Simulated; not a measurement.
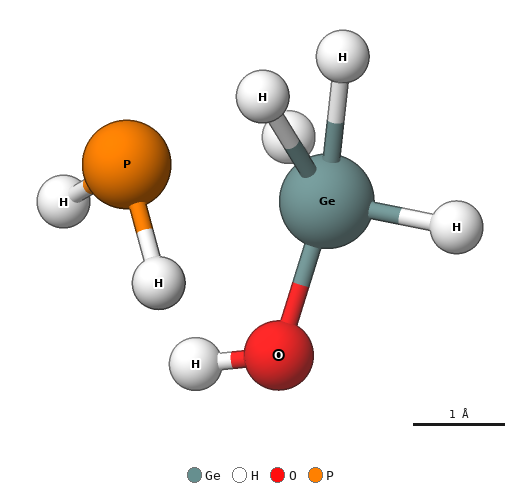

The input geometry (ball-and-stick view, seen at a tilt). Sticks mark near contacts. Bond lengths as drawn: Ge–H 1.53 to 1.81 Å, Ge–O 1.80 Å, H–O 0.96 Å and H–P 1.42 to 1.43 Å.

**Molecular dynamics of GePH7O (part 1 of 3)**

- system: GePH7O
- method: RKS r2SCANh-D4/def2-SVP

It belongs to a series of runs on one base structure; here: dynamics from the highest image of the converged band.

## The input
```yaml
crystal:
  periodic: [false, false, false]
  atoms:
    - { symbol: Ge, position_ang: [0.091412, 0.04715, 0.027758] }
    - { symbol: H, position_ang: [-0.850098, 0.654559, 1.426688] }
    - { symbol: O, position_ang: [1.330621, 0.139084, -1.267604] }
    - { symbol: H, position_ang: [2.221336, -0.059812, -0.956551] }
    - { symbol: H, position_ang: [-1.107601, 0.397419, -0.848935] }
    - { symbol: H, position_ang: [0.284313, -1.268428, 0.780685] }
    - { symbol: P, position_ang: [1.7162, 1.912138, 1.483917] }
    - { symbol: H, position_ang: [2.639812, 0.832961, 1.363881] }
    - { symbol: H, position_ang: [1.937549, 2.415554, 0.172375] }
    - { symbol: H, position_ang: [0.095558, 1.167074, 1.450286] }
basis:
  gaussian: { orbitals: def2-SVP }
hamiltonian:
  xc: r2scanh
  dispersion: d4
md:
  timestep: 0.5
  n_steps: 200
  ensemble: nve
  temperature: 300.0
  initial_velocities: maxwell_boltzmann
  seed: 8490
```

Launched with:
```bash
dft run input.yaml --threads 4 --pin off --max-ram 5120MiB --backend cpu --events-out ev --progress --plain --runs-dir out
```

## The program's output
```
Engine: dft, x86_64-unknown-linux-gnu
Functional definition: r2SCANh
  parameter a = 0.1
  parameter k0 = 0.174
  parameter k1 = 0.065
  parameter a1 = 4.9479
  exchange = (1 - a)*r2scan_x(k0 = k0, k1 = k1, a1 = a1) + a*exact_x
  correlation = r2scan_c
1042 factors; integrals over basis functions are off by at most 3.1e-4 eV
mean field evaluation 1: about -67946.5131 eV, gradient 5.1e1 eV
mean field evaluation 2: about -67914.7342 eV, gradient 1.3e2 eV
mean field evaluation 4: about -67950.9489 eV, gradient 7.2e0 eV
mean field evaluation 8: about -67951.0921 eV, gradient 1.1e-1 eV
mean field evaluation 16: about -67951.0921 eV, gradient 2.2e-5 eV
mean field -67951.09210662 eV, -2497.1565760136 hartree, gradient 2.2e-5 eV, S^2 0.000000; 0 other end points of the search recorded, 0 dependent functions left out
the calculation of the forces begins
reference -67951.09211562 eV, -2497.1565763446 hartree; 31, 31 occupied and 68, 68 virtual orbitals, 1042 factors
md step     0: t =     0.00 fs  T =   300.0 K  F+E_penalty+E_count = -67951.14323297 eV  E_kin = 0.310224 eV  conserved = -67950.83300897 eV  (27 SCF iters)
these checks for a lower state are left out or cut short: starts, cluster_reference, orbital_swaps, neighbouring_geometries, increment
1042 factors; integrals over basis functions are off by at most 3.1e-4 eV
mean field -67951.08897113 eV, -2497.1564607866 hartree, gradient 4.5e-5 eV, S^2 0.000000; 0 other end points of the search recorded, 0 dependent functions left out
the calculation of the forces begins
reference -67951.08898013 eV, -2497.1564611173 hartree; 31, 31 occupied and 68, 68 virtual orbitals, 1042 factors
md step     1: t =     0.50 fs  T =   296.9 K  F+E_penalty+E_count = -67951.14001691 eV  E_kin = 0.307030 eV  conserved = -67950.83298731 eV  (26 SCF iters)
[... from here on the SCF iterations and repeated set-up lines of each step are left out, up to the last step ...]
md step     2: t =     1.00 fs  T =   287.7 K  F+E_penalty+E_count = -67951.13039152 eV  E_kin = 0.297458 eV  conserved = -67950.83293325 eV  (26 SCF iters)
md step     3: t =     1.50 fs  T =   273.0 K  F+E_penalty+E_count = -67951.11519679 eV  E_kin = 0.282345 eV  conserved = -67950.83285181 eV  (26 SCF iters)
md step     4: t =     2.00 fs  T =   254.3 K  F+E_penalty+E_count = -67951.09570115 eV  E_kin = 0.262948 eV  conserved = -67950.83275297 eV  (26 SCF iters)
md step     5: t =     2.50 fs  T =   232.9 K  F+E_penalty+E_count = -67951.07345495 eV  E_kin = 0.240808 eV  conserved = -67950.83264715 eV  (27 SCF iters)
md step     6: t =     3.00 fs  T =   210.4 K  F+E_penalty+E_count = -67951.05011913 eV  E_kin = 0.217573 eV  conserved = -67950.83254571 eV  (27 SCF iters)
md step     7: t =     3.50 fs  T =   188.4 K  F+E_penalty+E_count = -67951.02729350 eV  E_kin = 0.194837 eV  conserved = -67950.83245646 eV  (27 SCF iters)
md step     8: t =     4.00 fs  T =   168.3 K  F+E_penalty+E_count = -67951.00638970 eV  E_kin = 0.174006 eV  conserved = -67950.83238340 eV  (27 SCF iters)
md step     9: t =     4.50 fs  T =   151.1 K  F+E_penalty+E_count = -67950.98856921 eV  E_kin = 0.156244 eV  conserved = -67950.83232547 eV  (26 SCF iters)
md step    10: t =     5.00 fs  T =   137.8 K  F+E_penalty+E_count = -67950.97475780 eV  E_kin = 0.142480 eV  conserved = -67950.83227773 eV  (26 SCF iters)
md step    11: t =     5.50 fs  T =   129.1 K  F+E_penalty+E_count = -67950.96572286 eV  E_kin = 0.133490 eV  conserved = -67950.83223304 eV  (26 SCF iters)
md step    12: t =     6.00 fs  T =   125.7 K  F+E_penalty+E_count = -67950.96218694 eV  E_kin = 0.130003 eV  conserved = -67950.83218407 eV  (26 SCF iters)
md step    13: t =     6.50 fs  T =   128.4 K  F+E_penalty+E_count = -67950.96494345 eV  E_kin = 0.132817 eV  conserved = -67950.83212608 eV  (26 SCF iters)
md step    14: t =     7.00 fs  T =   138.2 K  F+E_penalty+E_count = -67950.97493927 eV  E_kin = 0.142881 eV  conserved = -67950.83205861 eV  (26 SCF iters)
md step    15: t =     7.50 fs  T =   156.0 K  F+E_penalty+E_count = -67950.99329377 eV  E_kin = 0.161307 eV  conserved = -67950.83198700 eV  (26 SCF iters)
md step    16: t =     8.00 fs  T =   183.1 K  F+E_penalty+E_count = -67951.02122777 eV  E_kin = 0.189302 eV  conserved = -67950.83192615 eV  (26 SCF iters)
md step    17: t =     8.50 fs  T =   220.4 K  F+E_penalty+E_count = -67951.05986237 eV  E_kin = 0.227960 eV  conserved = -67950.83190194 eV  (27 SCF iters)
md step    18: t =     9.00 fs  T =   268.7 K  F+E_penalty+E_count = -67951.10984939 eV  E_kin = 0.277893 eV  conserved = -67950.83195688 eV  (25 SCF iters)
md step    19: t =     9.50 fs  T =   327.5 K  F+E_penalty+E_count = -67951.17077406 eV  E_kin = 0.338623 eV  conserved = -67950.83215144 eV  (25 SCF iters)
md step    20: t =    10.00 fs  T =   394.3 K  F+E_penalty+E_count = -67951.24031659 eV  E_kin = 0.407759 eV  conserved = -67950.83255793 eV  (27 SCF iters)
md step    21: t =    10.50 fs  T =   464.2 K  F+E_penalty+E_count = -67951.31326239 eV  E_kin = 0.480019 eV  conserved = -67950.83324361 eV  (25 SCF iters)
md step    22: t =    11.00 fs  T =   528.5 K  F+E_penalty+E_count = -67951.38068098 eV  E_kin = 0.546466 eV  conserved = -67950.83421505 eV  (25 SCF iters)
md step    23: t =    11.50 fs  T =   575.1 K  F+E_penalty+E_count = -67951.43003847 eV  E_kin = 0.594696 eV  conserved = -67950.83534286 eV  (25 SCF iters)
md step    24: t =    12.00 fs  T =   591.0 K  F+E_penalty+E_count = -67951.44743289 eV  E_kin = 0.611166 eV  conserved = -67950.83626731 eV  (25 SCF iters, 3 dispersion substeps)
md step    25: t =    12.50 fs  T =   567.4 K  F+E_penalty+E_count = -67951.42314240 eV  E_kin = 0.586746 eV  conserved = -67950.83639611 eV  (26 SCF iters, 3 dispersion substeps)
md step    26: t =    13.00 fs  T =   507.6 K  F+E_penalty+E_count = -67951.36008153 eV  E_kin = 0.524885 eV  conserved = -67950.83519669 eV  (26 SCF iters, 3 dispersion substeps)
md step    27: t =    13.50 fs  T =   433.2 K  F+E_penalty+E_count = -67951.28077387 eV  E_kin = 0.447991 eV  conserved = -67950.83278251 eV  (24 SCF iters, 3 dispersion substeps)
md step    28: t =    14.00 fs  T =   381.1 K  F+E_penalty+E_count = -67951.22437289 eV  E_kin = 0.394039 eV  conserved = -67950.83033356 eV  (24 SCF iters, 3 dispersion substeps)
md step    29: t =    14.50 fs  T =   385.9 K  F+E_penalty+E_count = -67951.22857571 eV  E_kin = 0.399048 eV  conserved = -67950.82952792 eV  (25 SCF iters, 3 dispersion substeps)
md step    30: t =    15.00 fs  T =   458.9 K  F+E_penalty+E_count = -67951.30557330 eV  E_kin = 0.474551 eV  conserved = -67950.83102247 eV  (25 SCF iters, 3 dispersion substeps)
md step    31: t =    15.50 fs  T =   579.3 K  F+E_penalty+E_count = -67951.43278284 eV  E_kin = 0.598998 eV  conserved = -67950.83378473 eV  (25 SCF iters, 3 dispersion substeps)
md step    32: t =    16.00 fs  T =   707.3 K  F+E_penalty+E_count = -67951.56750666 eV  E_kin = 0.731381 eV  conserved = -67950.83612577 eV  (25 SCF iters, 3 dispersion substeps)
md step    33: t =    16.50 fs  T =   806.8 K  F+E_penalty+E_count = -67951.67145975 eV  E_kin = 0.834342 eV  conserved = -67950.83711811 eV  (26 SCF iters, 3 dispersion substeps)
md step    34: t =    17.00 fs  T =   859.5 K  F+E_penalty+E_count = -67951.72559960 eV  E_kin = 0.888772 eV  conserved = -67950.83682720 eV  (25 SCF iters, 3 dispersion substeps)
md step    35: t =    17.50 fs  T =   865.0 K  F+E_penalty+E_count = -67951.73032458 eV  E_kin = 0.894490 eV  conserved = -67950.83583441 eV  (25 SCF iters, 3 dispersion substeps)
md step    36: t =    18.00 fs  T =   834.6 K  F+E_penalty+E_count = -67951.69771130 eV  E_kin = 0.863034 eV  conserved = -67950.83467765 eV  (25 SCF iters, 3 dispersion substeps)
md step    37: t =    18.50 fs  T =   783.2 K  F+E_penalty+E_count = -67951.64352945 eV  E_kin = 0.809859 eV  conserved = -67950.83366996 eV  (25 SCF iters, 3 dispersion substeps)
md step    38: t =    19.00 fs  T =   724.6 K  F+E_penalty+E_count = -67951.58218850 eV  E_kin = 0.749257 eV  conserved = -67950.83293142 eV  (25 SCF iters, 3 dispersion substeps)
md step    39: t =    19.50 fs  T =   669.3 K  F+E_penalty+E_count = -67951.52459330 eV  E_kin = 0.692132 eV  conserved = -67950.83246126 eV  (25 SCF iters, 3 dispersion substeps)
md step    40: t =    20.00 fs  T =   624.4 K  F+E_penalty+E_count = -67951.47786064 eV  E_kin = 0.645656 eV  conserved = -67950.83220507 eV  (25 SCF iters, 3 dispersion substeps)
md step    41: t =    20.50 fs  T =   593.6 K  F+E_penalty+E_count = -67951.44595758 eV  E_kin = 0.613864 eV  conserved = -67950.83209371 eV  (26 SCF iters, 3 dispersion substeps)
md step    42: t =    21.00 fs  T =   578.9 K  F+E_penalty+E_count = -67951.43064794 eV  E_kin = 0.598584 eV  conserved = -67950.83206395 eV  (26 SCF iters, 3 dispersion substeps)
md step    43: t =    21.50 fs  T =   580.5 K  F+E_penalty+E_count = -67951.43240083 eV  E_kin = 0.600330 eV  conserved = -67950.83207106 eV  (26 SCF iters, 3 dispersion substeps)
md step    44: t =    22.00 fs  T =   598.6 K  F+E_penalty+E_count = -67951.45105689 eV  E_kin = 0.618962 eV  conserved = -67950.83209448 eV  (26 SCF iters, 3 dispersion substeps)
md step    45: t =    22.50 fs  T =   632.5 K  F+E_penalty+E_count = -67951.48614917 eV  E_kin = 0.654009 eV  conserved = -67950.83214044 eV  (25 SCF iters, 3 dispersion substeps)
md step    46: t =    23.00 fs  T =   681.4 K  F+E_penalty+E_count = -67951.53683519 eV  E_kin = 0.704594 eV  conserved = -67950.83224141 eV  (25 SCF iters, 3 dispersion substeps)
md step    47: t =    23.50 fs  T =   743.7 K  F+E_penalty+E_count = -67951.60145003 eV  E_kin = 0.768997 eV  conserved = -67950.83245328 eV  (25 SCF iters, 3 dispersion substeps)
md step    48: t =    24.00 fs  T =   816.1 K  F+E_penalty+E_count = -67951.67674231 eV  E_kin = 0.843900 eV  conserved = -67950.83284192 eV  (25 SCF iters, 3 dispersion substeps)
md step    49: t =    24.50 fs  T =   893.1 K  F+E_penalty+E_count = -67951.75696775 eV  E_kin = 0.923500 eV  conserved = -67950.83346808 eV  (25 SCF iters, 3 dispersion substeps)
md step    50: t =    25.00 fs  T =   965.9 K  F+E_penalty+E_count = -67951.83315710 eV  E_kin = 0.998816 eV  conserved = -67950.83434097 eV  (24 SCF iters, 3 dispersion substeps)
md step    51: t =    25.50 fs  T =  1023.0 K  F+E_penalty+E_count = -67951.89321227 eV  E_kin = 1.057853 eV  conserved = -67950.83535977 eV  (25 SCF iters, 3 dispersion substeps)
md step    52: t =    26.00 fs  T =  1051.7 K  F+E_penalty+E_count = -67951.92379356 eV  E_kin = 1.087574 eV  conserved = -67950.83621976 eV  (24 SCF iters, 3 dispersion substeps)
md step    53: t =    26.50 fs  T =  1043.2 K  F+E_penalty+E_count = -67951.91513191 eV  E_kin = 1.078739 eV  conserved = -67950.83639326 eV  (24 SCF iters, 3 dispersion substeps)
md step    54: t =    27.00 fs  T =   999.4 K  F+E_penalty+E_count = -67951.86878268 eV  E_kin = 1.033448 eV  conserved = -67950.83533450 eV  (24 SCF iters, 3 dispersion substeps)
md step    55: t =    27.50 fs  T =   940.0 K  F+E_penalty+E_count = -67951.80502385 eV  E_kin = 0.972050 eV  conserved = -67950.83297384 eV  (25 SCF iters, 3 dispersion substeps)
md step    56: t =    28.00 fs  T =   901.5 K  F+E_penalty+E_count = -67951.76245565 eV  E_kin = 0.932187 eV  conserved = -67950.83026867 eV  (25 SCF iters, 3 dispersion substeps)
md step    57: t =    28.50 fs  T =   922.6 K  F+E_penalty+E_count = -67951.78291938 eV  E_kin = 0.954005 eV  conserved = -67950.82891473 eV  (25 SCF iters, 3 dispersion substeps)
md step    58: t =    29.00 fs  T =  1022.0 K  F+E_penalty+E_count = -67951.88680148 eV  E_kin = 1.056827 eV  conserved = -67950.82997435 eV  (24 SCF iters, 3 dispersion substeps)
md step    59: t =    29.50 fs  T =  1184.8 K  F+E_penalty+E_count = -67952.05803202 eV  E_kin = 1.225226 eV  conserved = -67950.83280606 eV  (25 SCF iters, 3 dispersion substeps)
md step    60: t =    30.00 fs  T =  1370.8 K  F+E_penalty+E_count = -67952.25320599 eV  E_kin = 1.417503 eV  conserved = -67950.83570268 eV  (24 SCF iters, 3 dispersion substeps)
md step    61: t =    30.50 fs  T =  1536.4 K  F+E_penalty+E_count = -67952.42619904 eV  E_kin = 1.588797 eV  conserved = -67950.83740174 eV  (24 SCF iters, 3 dispersion substeps)
md step    62: t =    31.00 fs  T =  1653.6 K  F+E_penalty+E_count = -67952.54760579 eV  E_kin = 1.709941 eV  conserved = -67950.83766446 eV  (24 SCF iters, 3 dispersion substeps)
md step    63: t =    31.50 fs  T =  1714.1 K  F+E_penalty+E_count = -67952.60944107 eV  E_kin = 1.772495 eV  conserved = -67950.83694633 eV  (25 SCF iters, 3 dispersion substeps)
md step    64: t =    32.00 fs  T =  1724.9 K  F+E_penalty+E_count = -67952.61949619 eV  E_kin = 1.783708 eV  conserved = -67950.83578772 eV  (25 SCF iters, 3 dispersion substeps)
md step    65: t =    32.50 fs  T =  1701.0 K  F+E_penalty+E_count = -67952.59349266 eV  E_kin = 1.758938 eV  conserved = -67950.83455430 eV  (25 SCF iters, 3 dispersion substeps)
md step    66: t =    33.00 fs  T =  1659.3 K  F+E_penalty+E_count = -67952.54927141 eV  E_kin = 1.715829 eV  conserved = -67950.83344213 eV  (25 SCF iters, 3 dispersion substeps)
md step    67: t =    33.50 fs  T =  1615.9 K  F+E_penalty+E_count = -67952.50347855 eV  E_kin = 1.670933 eV  conserved = -67950.83254559 eV  (25 SCF iters, 3 dispersion substeps)
md step    68: t =    34.00 fs  T =  1583.9 K  F+E_penalty+E_count = -67952.46980080 eV  E_kin = 1.637881 eV  conserved = -67950.83191940 eV  (25 SCF iters, 3 dispersion substeps)
md step    69: t =    34.50 fs  T =  1572.8 K  F+E_penalty+E_count = -67952.45794275 eV  E_kin = 1.626350 eV  conserved = -67950.83159246 eV  (25 SCF iters, 3 dispersion substeps)
md step    70: t =    35.00 fs  T =  1587.4 K  F+E_penalty+E_count = -67952.47309364 eV  E_kin = 1.641537 eV  conserved = -67950.83155641 eV  (24 SCF iters, 3 dispersion substeps)
md step    71: t =    35.50 fs  T =  1628.7 K  F+E_penalty+E_count = -67952.51599598 eV  E_kin = 1.684236 eV  conserved = -67950.83176026 eV  (24 SCF iters, 3 dispersion substeps)
md step    72: t =    36.00 fs  T =  1693.8 K  F+E_penalty+E_count = -67952.58367483 eV  E_kin = 1.751549 eV  conserved = -67950.83212554 eV  (24 SCF iters, 3 dispersion substeps)
md step    73: t =    36.50 fs  T =  1777.4 K  F+E_penalty+E_count = -67952.67059541 eV  E_kin = 1.838020 eV  conserved = -67950.83257544 eV  (25 SCF iters, 3 dispersion substeps)
md step    74: t =    37.00 fs  T =  1872.9 K  F+E_penalty+E_count = -67952.76981420 eV  E_kin = 1.936750 eV  conserved = -67950.83306376 eV  (25 SCF iters, 3 dispersion substeps)
md step    75: t =    37.50 fs  T =  1972.9 K  F+E_penalty+E_count = -67952.87371249 eV  E_kin = 2.040125 eV  conserved = -67950.83358750 eV  (25 SCF iters, 3 dispersion substeps)
md step    76: t =    38.00 fs  T =  2069.4 K  F+E_penalty+E_count = -67952.97412877 eV  E_kin = 2.139955 eV  conserved = -67950.83417404 eV  (25 SCF iters, 3 dispersion substeps)
md step    77: t =    38.50 fs  T =  2153.8 K  F+E_penalty+E_count = -67953.06206072 eV  E_kin = 2.227203 eV  conserved = -67950.83485723 eV  (24 SCF iters, 3 dispersion substeps)
md step    78: t =    39.00 fs  T =  2216.2 K  F+E_penalty+E_count = -67953.12736241 eV  E_kin = 2.291740 eV  conserved = -67950.83562248 eV  (23 SCF iters, 3 dispersion substeps)
md step    79: t =    39.50 fs  T =  2246.3 K  F+E_penalty+E_count = -67953.15920225 eV  E_kin = 2.322861 eV  conserved = -67950.83634097 eV  (23 SCF iters, 3 dispersion substeps)
md step    80: t =    40.00 fs  T =  2235.3 K  F+E_penalty+E_count = -67953.14823887 eV  E_kin = 2.311518 eV  conserved = -67950.83672065 eV  (24 SCF iters, 3 dispersion substeps)
md step    81: t =    40.50 fs  T =  2180.5 K  F+E_penalty+E_count = -67953.09112297 eV  E_kin = 2.254782 eV  conserved = -67950.83634092 eV  (25 SCF iters, 3 dispersion substeps)
md step    82: t =    41.00 fs  T =  2090.4 K  F+E_penalty+E_count = -67952.99654337 eV  E_kin = 2.161676 eV  conserved = -67950.83486692 eV  (24 SCF iters, 3 dispersion substeps)
md step    83: t =    41.50 fs  T =  1989.1 K  F+E_penalty+E_count = -67952.88935092 eV  E_kin = 2.056838 eV  conserved = -67950.83251246 eV  (24 SCF iters, 3 dispersion substeps)
md step    84: t =    42.00 fs  T =  1911.1 K  F+E_penalty+E_count = -67952.80654450 eV  E_kin = 1.976281 eV  conserved = -67950.83026353 eV  (24 SCF iters, 3 dispersion substeps)
md step    85: t =    42.50 fs  T =  1888.5 K  F+E_penalty+E_count = -67952.78231373 eV  E_kin = 1.952897 eV  conserved = -67950.82941703 eV  (24 SCF iters, 3 dispersion substeps)
md step    86: t =    43.00 fs  T =  1933.0 K  F+E_penalty+E_count = -67952.82934553 eV  E_kin = 1.998830 eV  conserved = -67950.83051539 eV  (23 SCF iters, 3 dispersion substeps)
md step    87: t =    43.50 fs  T =  2029.2 K  F+E_penalty+E_count = -67952.93119161 eV  E_kin = 2.098377 eV  conserved = -67950.83281468 eV  (24 SCF iters, 3 dispersion substeps)
md step    88: t =    44.00 fs  T =  2144.6 K  F+E_penalty+E_count = -67953.05269428 eV  E_kin = 2.217679 eV  conserved = -67950.83501482 eV  (25 SCF iters, 3 dispersion substeps)
md step    89: t =    44.50 fs  T =  2246.0 K  F+E_penalty+E_count = -67953.15880125 eV  E_kin = 2.322528 eV  conserved = -67950.83627296 eV  (23 SCF iters, 3 dispersion substeps)
md step    90: t =    45.00 fs  T =  2312.3 K  F+E_penalty+E_count = -67953.22756732 eV  E_kin = 2.391052 eV  conserved = -67950.83651524 eV  (23 SCF iters, 3 dispersion substeps)
md step    91: t =    45.50 fs  T =  2336.6 K  F+E_penalty+E_count = -67953.25228336 eV  E_kin = 2.416187 eV  conserved = -67950.83609597 eV  (24 SCF iters, 3 dispersion substeps)
md step    92: t =    46.00 fs  T =  2322.3 K  F+E_penalty+E_count = -67953.23686947 eV  E_kin = 2.401459 eV  conserved = -67950.83541045 eV  (24 SCF iters, 3 dispersion substeps)
md step    93: t =    46.50 fs  T =  2277.9 K  F+E_penalty+E_count = -67953.19023457 eV  E_kin = 2.355540 eV  conserved = -67950.83469432 eV  (24 SCF iters, 3 dispersion substeps)
md step    94: t =    47.00 fs  T =  2213.1 K  F+E_penalty+E_count = -67953.12255149 eV  E_kin = 2.288511 eV  conserved = -67950.83404009 eV  (23 SCF iters, 3 dispersion substeps)
md step    95: t =    47.50 fs  T =  2137.4 K  F+E_penalty+E_count = -67953.04366808 eV  E_kin = 2.210226 eV  conserved = -67950.83344254 eV  (23 SCF iters, 3 dispersion substeps)
md step    96: t =    48.00 fs  T =  2059.8 K  F+E_penalty+E_count = -67952.96291190 eV  E_kin = 2.130037 eV  conserved = -67950.83287463 eV  (24 SCF iters, 3 dispersion substeps)
md step    97: t =    48.50 fs  T =  1989.2 K  F+E_penalty+E_count = -67952.88930350 eV  E_kin = 2.056974 eV  conserved = -67950.83232985 eV  (24 SCF iters, 3 dispersion substeps)
md step    98: t =    49.00 fs  T =  1933.8 K  F+E_penalty+E_count = -67952.83151836 eV  E_kin = 1.999677 eV  conserved = -67950.83184102 eV  (24 SCF iters, 3 dispersion substeps)
md step    99: t =    49.50 fs  T =  1901.0 K  F+E_penalty+E_count = -67952.79728177 eV  E_kin = 1.965801 eV  conserved = -67950.83148078 eV  (24 SCF iters, 3 dispersion substeps)
md step   100: t =    50.00 fs  T =  1896.3 K  F+E_penalty+E_count = -67952.79223212 eV  E_kin = 1.960901 eV  conserved = -67950.83133156 eV  (24 SCF iters, 3 dispersion substeps)
md step   101: t =    50.50 fs  T =  1921.7 K  F+E_penalty+E_count = -67952.81867019 eV  E_kin = 1.987221 eV  conserved = -67950.83144915 eV  (24 SCF iters, 3 dispersion substeps)
md step   102: t =    51.00 fs  T =  1975.5 K  F+E_penalty+E_count = -67952.87471790 eV  E_kin = 2.042876 eV  conserved = -67950.83184179 eV  (24 SCF iters, 3 dispersion substeps)
md step   103: t =    51.50 fs  T =  2051.8 K  F+E_penalty+E_count = -67952.95421524 eV  E_kin = 2.121743 eV  conserved = -67950.83247244 eV  (24 SCF iters, 3 dispersion substeps)
```

Cost: the r2SCANh-D4/def2-SVP dynamics run behind this (10 atoms in its input) took 5 min of wall time on 4 threads of AMD EPYC 7B13 (Zen 3), with a peak memory of 0.26 GiB. The host was shared, so the time is rough. The program was a development build.
